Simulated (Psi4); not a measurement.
# SnHClF (SMILES [F][SnH][Cl]) at U-revM06-L/def2-QZVPP (density fitting, core potential)

Aim: the vertical doublet–quartet gap of SnHClF at U-revM06-L/def2-QZVPP (density fitting, core potential), from 2 runs. 

The calculation is run with Psi4 1.11.

### Step 1. The molecule

SnHClF: 4 atoms, total charge 0, spin state doublet. As SMILES, `[F][SnH][Cl]`. The coordinates come from a PBE0-D4/def2-TZVP relaxation.

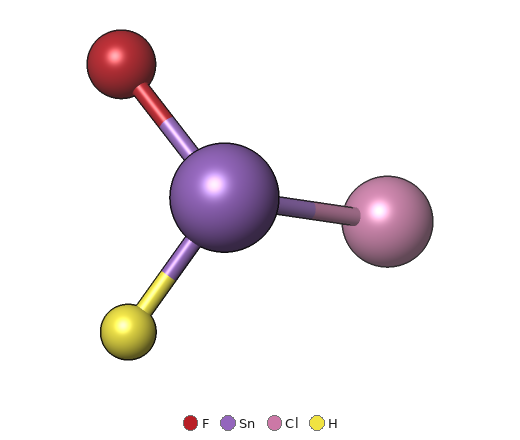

Viewed from a chosen angle; fluorine red, tin purple, chlorine pink, hydrogen yellow.

### Step 2. The energy at U-revM06-L/def2-QZVPP (density fitting, core potential)

File clfhsn.py:

```python
import psi4

psi4.set_memory('1600 MB')
psi4.set_num_threads(1)
psi4.core.set_output_file('output.dat', False)

mol = psi4.geometry("""
0 2
F     -1.514800     0.261000     0.860600
Sn    -0.250500    -0.208700    -0.509900
Cl     1.378000    -1.422400     0.633500
H      0.442800     1.309900    -1.004300
units angstrom
""")

psi4.set_options({
    'reference': 'uks',
    'scf_type': 'df',
})

energy_value = psi4.energy("revm06-l/def2-QZVPP", molecule=mol)
print(f'total energy {energy_value:.8f} hartree = {energy_value * 27.211386:.5f} eV')
```

Started as:

```sh
python clfhsn.py
```

output.dat:

```text
=> Loading Basis Set <=

    Name: DEF2-QZVPP
    Role: ORBITAL
    Keyword: BASIS

    !!!  WARNING: ECP capability is in beta. Please check occupations closely.  !!!

         ---------------------------------------------------------
                                   SCF
                              UKS Reference
                        1 Threads,   1525 MiB Core
         ---------------------------------------------------------

  ==> Geometry <==

    Molecular point group: c1
    Full point group: C1

    Geometry (in Angstrom), charge = 0, multiplicity = 2:

       Center              X                  Y                   Z               Mass
    ------------   -----------------  -----------------  -----------------  -----------------
         F           -1.456582382747     0.652614916003     0.995823380739    18.998403162730
         SN          -0.192282382747     0.182914916003    -0.374676619261   119.902201630000
         CL           1.436217617253    -1.030785083997     0.768723380739    34.968852682000
         H            0.501017617253     1.701514916003    -0.869076619261     1.007825032230

  Running in c1 symmetry.

  Rotational constants: A =      0.31255  B =      0.09644  C =      0.07524 [cm^-1]
  Rotational constants: A =   9369.99636  B =   2891.20270  C =   2255.52980 [MHz]
  Nuclear repulsion =  174.577244386633652

  Charge       = 0
  Multiplicity = 2
  Electrons    = 49
  Nalpha       = 25
  Nbeta        = 24

  ==> Algorithm <==

  SCF Algorithm Type is DF.
  DIIS enabled.
  MOM disabled.
  Fractional occupation disabled.
  Guess Type is SAD.
  Energy threshold   = 1.00e-06
  Density threshold  = 1.00e-06
  Integral threshold = 1.00e-12

  ==> Primary Basis <==

  Basis Set: DEF2-QZVPP
    Blend: DEF2-QZVPP
    Number of shells: 71
    Number of basis functions: 239
    Number of Cartesian functions: 297
    Spherical Harmonics?: true
    Max angular momentum: 4

  Core potential: DEF2-QZVPP
    Number of shells: 4
    Number of ECP primitives: 18
    Number of ECP core electrons: 28
    Max angular momentum: 3

  ==> DFT Potential <==

   => LibXC <=

    Version 7.1.2

   => Composite Functional: REVM06-L <=

    Deriv               =              1
    GGA                 =           TRUE
    Meta                =           TRUE

    Exchange Hybrid     =          FALSE
    MP2 Hybrid          =          FALSE

   => Exchange Functionals <=

    1.0000   XC_MGGA_X_REVM06_L

   => Correlation Functionals <=

    1.0000   XC_MGGA_C_REVM06_L

   => LibXC Density Thresholds  <==

    XC_MGGA_C_REVM06_L:  1.00E-12
    XC_MGGA_X_REVM06_L:  1.00E-15

   => Molecular Quadrature <=

    Radial Scheme          =       TREUTLER
    Pruning Scheme         =           NONE
    Nuclear Scheme         =       TREUTLER

    Blocking Scheme        =         OCTREE
    BS radius alpha        =              1
    Pruning alpha          =              1
    Radial Points          =             75
    Spherical Points       =            302
    Total Points           =          87705
    Total Blocks           =            711
    Max Points             =            256
    Max Functions          =            222
    Weights Tolerance      =       1.00E-15

   => Loading Basis Set <=

    Name: (DEF2-QZVPP AUX)
    Role: JKFIT
    Keyword: DF_BASIS_SCF

  ==> Integral Setup <==

  DFHelper Memory: AOs need 0.193 GiB; user supplied 0.193 GiB.
  SCF_SUBTYPE=INCORE selected. In-core MEM_DF algorithm will be used.
  Using in-core AOs.

  ==> MemDFJK: Density-Fitted J/K Matrices <==

    J tasked:                   Yes
    K tasked:                    No
    wK tasked:                   No
    Memory [MiB]:               197
    Algorithm:                 Core
    Schwarz Cutoff:           1E-12
    Mask sparsity (%):       5.6126
    Fitting Condition:        1E-10

   => Auxiliary Basis Set <=

  Basis Set: (DEF2-QZVPP AUX)
    Blend: DEF2-UNIVERSAL-JKFIT
    Number of shells: 115
    Number of basis functions: 441
    Number of Cartesian functions: 577
    Spherical Harmonics?: true
    Max angular momentum: 5

  Cached 50.1% of DFT collocation blocks in 0.532 [GiB].

  Minimum eigenvalue in the overlap matrix is 4.0602707232E-04.
  Reciprocal condition number of the overlap matrix is 6.7414689304E-05.
    Using symmetric orthogonalization.

  ==> Pre-Iterations <==

  SCF Guess: Superposition of Atomic Densities via on-the-fly atomic UHF (no occupation information).

   -------------------------
    Irrep   Nso     Nmo
   -------------------------
     A        239     239
   -------------------------
    Total     239     239
   -------------------------

  ==> Iterations <==

                           Total Energy        Delta E     RMS |[F,P]|

   @DF-UKS iter SAD:  -773.53988094551949   -7.73540e+02   0.00000e+00
   @DF-UKS iter   1:  -774.57488826386054   -1.03501e+00   3.92984e-03 DIIS/ADIIS
   @DF-UKS iter   2:  -774.06169971727445    5.13189e-01   6.43416e-03 DIIS/ADIIS
   @DF-UKS iter   3:  -774.86131894046821   -7.99619e-01   1.90193e-03 DIIS/ADIIS
   @DF-UKS iter   4:  -774.93189622298485   -7.05773e-02   4.47320e-04 DIIS/ADIIS
   @DF-UKS iter   5:  -774.93479928007059   -2.90306e-03   1.60088e-04 DIIS/ADIIS
   @DF-UKS iter   6:  -774.93539624577375   -5.96966e-04   5.44940e-05 DIIS
   @DF-UKS iter   7:  -774.93548760552778   -9.13598e-05   1.65670e-05 DIIS
   @DF-UKS iter   8:  -774.93549691475403   -9.30923e-06   7.42606e-06 DIIS
   @DF-UKS iter   9:  -774.93549791122791   -9.96474e-07   1.71152e-06 DIIS
   @DF-UKS iter  10:  -774.93549797416301   -6.29351e-08   3.82512e-07 DIIS
  Energy and wave function converged.

  ==> Post-Iterations <==

   Electrons on quadrature grid:
      Nalpha   =   24.9999940384 ; deviation = -5.962e-06
      Nbeta    =   23.9999937152 ; deviation = -6.285e-06
      Ntotal   =   48.9999877536 ; deviation = -1.225e-05

   @Spin Contamination Metric:   3.591525040E-03
   @S^2 Expected:                7.500000000E-01
   @S^2 Observed:                7.535915250E-01
   @S   Expected:                5.000000000E-01
   @S   Observed:                5.000000000E-01

    Orbital Energies [Eh]
    ---------------------

    Alpha Occupied:

       1A   -101.374297     2A    -24.565194     3A     -9.468874
       4A     -7.141143     5A     -7.135339     6A     -7.134747
       7A     -5.174639     8A     -3.487066     9A     -3.485224
      10A     -3.483192    11A     -1.152231    12A     -1.024140
      13A     -1.020231    14A     -1.018719    15A     -1.017549
      16A     -1.005747    17A     -0.807129    18A     -0.500934
      19A     -0.387804    20A     -0.378945    21A     -0.362839
      22A     -0.341017    23A     -0.317374    24A     -0.310507
      25A     -0.236969

    Alpha Virtual:

      26A     -0.027036    27A     -0.024100    28A      0.025657
      29A      0.099258    30A      0.101114    31A      0.112583
      32A      0.128165    33A      0.153960    34A      0.161868
      35A      0.196765    36A      0.203051    37A      0.241010
      38A      0.257610    39A      0.273916    40A      0.297278
      41A      0.301120    42A      0.337010    43A      0.367089
      44A      0.373663    45A      0.401663    46A      0.413549
      47A      0.436938    48A      0.449536    49A      0.463004
      50A      0.492006    51A      0.505657    52A      0.545796
      53A      0.568870    54A      0.580506    55A      0.598724
      56A      0.610348    57A      0.621643    58A      0.624261
      59A      0.639638    60A      0.680131    61A      0.686969
      62A      0.718482    63A      0.727591    64A      0.805583
      65A      0.828863    66A      0.870943    67A      0.922315
      68A      0.986636    69A      1.119764    70A      1.171352
      71A      1.187372    72A      1.191672    73A      1.207255
      74A      1.230746    75A      1.243216    76A      1.262915
      77A      1.269778    78A      1.287928    79A      1.295396
      80A      1.307940    81A      1.309833    82A      1.335339
      83A      1.359366    84A      1.369837    85A      1.387411
      86A      1.408892    87A      1.450003    88A      1.457058
      89A      1.479419    90A      1.485608    91A      1.520068
      92A      1.544875    93A      1.573683    94A      1.627922
      95A      1.659767    96A      1.681219    97A      1.691621
      98A      1.712144    99A      1.753898   100A      1.767831
     101A      1.809856   102A      1.817663   103A      1.848115
     104A      1.880253   105A      1.885256   106A      1.892891
     107A      1.907733   108A      1.918819   109A      1.993636
     110A      2.106272   111A      2.161627   112A      2.184693
     113A      2.258758   114A      2.306490   115A      2.319345
     116A      2.404854   117A      2.433825   118A      2.499017
     119A      2.522888   120A      2.559497   121A      2.597320
     122A      2.627641   123A      2.733161   124A      2.806232
     125A      2.862037   126A      2.939661   127A      2.961695
     128A      2.993824   129A      3.009435   130A      3.262724
     131A      3.338305   132A      3.374129   133A      3.439965
     134A      3.492677   135A      3.503232   136A      3.611466
     137A      3.639928   138A      3.668263   139A      3.842627
     140A      3.894391   141A      3.922325   142A      3.929445
     143A      3.931447   144A      3.939720   145A      3.969851
     146A      3.984209   147A      4.056828   148A      4.096738
     149A      4.165731   150A      4.179481   151A      4.232421
     152A      4.234656   153A      4.270252   154A      4.305402
     155A      4.335704   156A      4.383195   157A      4.441828
     158A      4.455946   159A      4.476724   160A      4.531814
     161A      4.581049   162A      4.646094   163A      4.737650
     164A      4.777195   165A      4.874834   166A      4.935620
     167A      5.272033   168A      5.303709   169A      5.382160
     170A      5.689656   171A      5.715460   172A      5.852579
     173A      6.078220   174A      6.546254   175A      6.581917
     176A      6.868775   177A      6.875664   178A      6.896715
     179A      6.932526   180A      7.019754   181A      7.041943
     182A      7.078284   183A      7.408644   184A      8.597506
     185A      8.616708   186A      8.776231   187A      8.992127
     188A      9.219170   189A      9.257548   190A      9.445377
     191A      9.509457   192A      9.516902   193A      9.560733
     194A      9.603226   195A      9.694289   196A      9.743263
     197A      9.809794   198A      9.906385   199A     10.250710
     200A     10.886123   201A     10.896906   202A     10.983723
     203A     11.001614   204A     11.122008   205A     12.065484
     206A     12.072193   207A     12.076608   208A     12.080153
     209A     12.087583   210A     12.089243   211A     12.099564
     212A     12.112828   213A     12.116131   214A     12.591867
     215A     15.249561   216A     15.252730   217A     15.290442
     218A     15.296772   219A     15.402812   220A     15.443895
     221A     15.452813   222A     15.750580   223A     16.410960
     224A     16.436512   225A     16.690078   226A     16.711202
     227A     16.999452   228A     29.358037   229A     34.991203
     230A     35.058681   231A     35.111347   232A     42.025593
     233A     42.027366   234A     42.082658   235A     54.965849
     236A     72.926965   237A     99.436274   238A    286.166009
     239A    527.055683

    Beta Occupied:

       1A   -101.373325     2A    -24.562719     3A     -9.468107
       4A     -7.139032     5A     -7.133998     6A     -7.133853
       7A     -5.173492     8A     -3.485446     9A     -3.484009
      10A     -3.482342    11A     -1.146719    12A     -1.020162
      13A     -1.015535    14A     -1.014763    15A     -1.013625
      16A     -1.001455    17A     -0.801300    18A     -0.484474
      19A     -0.376797    20A     -0.371285    21A     -0.355555
      22A     -0.332141    23A     -0.311813    24A     -0.306955

    Beta Virtual:

      25A     -0.179563    26A     -0.018058    27A     -0.014377
      28A      0.037728    29A      0.098650    30A      0.109002
      31A      0.124389    32A      0.134579    33A      0.148579
      34A      0.154510    35A      0.190802    36A      0.197408
      37A      0.236719    38A      0.255964    39A      0.276660
      40A      0.291786    41A      0.307059    42A      0.336956
      43A      0.362556    44A      0.365366    45A      0.403077
      46A      0.410707    47A      0.424003    48A      0.443060
      49A      0.462131    50A      0.491761    51A      0.504590
      52A      0.540796    53A      0.568033    54A      0.579860
      55A      0.599733    56A      0.612329    57A      0.619306
      58A      0.629670    59A      0.648063    60A      0.680276
      61A      0.684495    62A      0.719063    63A      0.729725
      64A      0.802595    65A      0.835084    66A      0.872982
      67A      0.922345    68A      0.985327    69A      1.114865
      70A      1.171958    71A      1.183415    72A      1.188148
      73A      1.209325    74A      1.220877    75A      1.238001
      76A      1.259000    77A      1.271103    78A      1.290266
      79A      1.300078    80A      1.311664    81A      1.315989
      82A      1.340825    83A      1.372327    84A      1.377034
      85A      1.394840    86A      1.409542    87A      1.451012
      88A      1.453380    89A      1.481535    90A      1.484135
      91A      1.527240    92A      1.545329    93A      1.577077
      94A      1.635109    95A      1.670564    96A      1.685552
      97A      1.699727    98A      1.713408    99A      1.757087
     100A      1.768026   101A      1.809078   102A      1.825112
     103A      1.854069   104A      1.886104   105A      1.897095
     106A      1.899500   107A      1.916999   108A      1.922621
     109A      2.001877   110A      2.107883   111A      2.162009
     112A      2.183341   113A      2.268412   114A      2.317266
     115A      2.331004   116A      2.414575   117A      2.447133
     118A      2.522650   119A      2.582438   120A      2.595757
     121A      2.631645   122A      2.657961   123A      2.747199
     124A      2.820151   125A      2.895145   126A      2.954024
     127A      3.002671   128A      3.024857   129A      3.054410
     130A      3.273890   131A      3.368385   132A      3.418267
     133A      3.474781   134A      3.501831   135A      3.513416
     136A      3.625483   137A      3.654606   138A      3.679552
     139A      3.857627   140A      3.929876   141A      3.936704
     142A      3.940959   143A      3.941379   144A      3.954908
     145A      3.986142   146A      4.000816   147A      4.072733
     148A      4.113876   149A      4.175531   150A      4.187398
     151A      4.243217   152A      4.246274   153A      4.284609
     154A      4.316348   155A      4.346865   156A      4.394480
     157A      4.451152   158A      4.461826   159A      4.483495
     160A      4.539259   161A      4.589007   162A      4.655178
     163A      4.747798   164A      4.790826   165A      4.885874
     166A      4.949984   167A      5.280837   168A      5.312333
     169A      5.392032   170A      5.700731   171A      5.725146
     172A      5.873393   173A      6.320104   174A      6.558795
     175A      6.589498   176A      7.019959   177A      7.048884
     178A      7.052351   179A      7.068855   180A      7.081539
     181A      7.125083   182A      7.148098   183A      7.423767
     184A      8.761218   185A      8.810586   186A      8.861018
     187A      9.106558   188A      9.451943   189A      9.498119
     190A      9.515871   191A      9.526728   192A      9.562326
     193A      9.622906   194A      9.659627   195A      9.710782
     196A      9.892239   197A      9.914164   198A      9.966483
     199A     10.419603   200A     10.891302   201A     10.903059
     202A     10.991986   203A     11.008160   204A     11.130514
     205A     12.078743   206A     12.087303   207A     12.090134
     208A     12.093490   209A     12.099267   210A     12.102380
     211A     12.111399   212A     12.126773   213A     12.130425
     214A     12.598390   215A     15.263643   216A     15.266607
     217A     15.305882   218A     15.312022   219A     15.419613
     220A     15.460148   221A     15.468739   222A     15.763599
     223A     16.425079   224A     16.450820   225A     16.708517
     226A     16.725809   227A     17.016346   228A     29.363916
     229A     34.996064   230A     35.059398   231A     35.111712
     232A     42.028253   233A     42.029107   234A     42.085645
     235A     54.976069   236A     72.925939   237A     99.440606
     238A    286.168483   239A    527.056844

    Final Occupation by Irrep:
              A
    DOCC [    24 ]
    SOCC [     1 ]
    NA   [    25 ]
    NB   [    24 ]

  @DF-UKS Final Energy:  -774.93549797416301

   => Energetics <=

    Nuclear Repulsion Energy =            174.5772443866336516
    One-Electron Energy =               -1500.5189292078919152
    Two-Electron Energy =                 608.1491328358101782
    DFT Exchange-Correlation Energy =     -57.1429459887150273
    Empirical Dispersion Energy =           0.0000000000000000
    VV10 Nonlocal Energy =                  0.0000000000000000
    Total Energy =                       -774.9354979741630132

  UHF NO Occupations:
  HONO-2 :   23  A 1.9997342
  HONO-1 :   24  A 1.9987975
  HONO-0 :   25  A 1.0000000
  LUNO+0 :   26  A 0.0012025
  LUNO+1 :   27  A 0.0002658
  LUNO+2 :   28  A 0.0000990
  LUNO+3 :   29  A 0.0000799

Computation Completed

Properties will be evaluated at   0.000000,   0.000000,   0.000000 [a0]

Properties computed using the SCF density matrix

 Multipole Moments:

 ------------------------------------------------------------------------------------
     Multipole            Electronic (a.u.)      Nuclear  (a.u.)        Total (a.u.)
 ------------------------------------------------------------------------------------

 L = 1.  Multiply by 2.5417464519 to convert [e a0] to [Debye]
 Dipole X            :        -14.2953527           14.3189523            0.0235996
 Dipole Y            :         11.3129711          -11.1950571            0.1179140
 Dipole Z            :        -25.5433366           24.4128912           -1.1304454
 Magnitude           :                                                    1.1368234

 ------------------------------------------------------------------------------------

	total time  =         32 seconds =       0.53 minutes
```

The script printed:

```text
total energy -774.93549797 hartree = -21087.06896 eV
```

Run time: 34 s. Hardware: 1 thread of Intel Xeon 6975P-C (Granite Rapids), shared host; peak memory 0.97 GiB.

(Continued in part 2 of 2.)
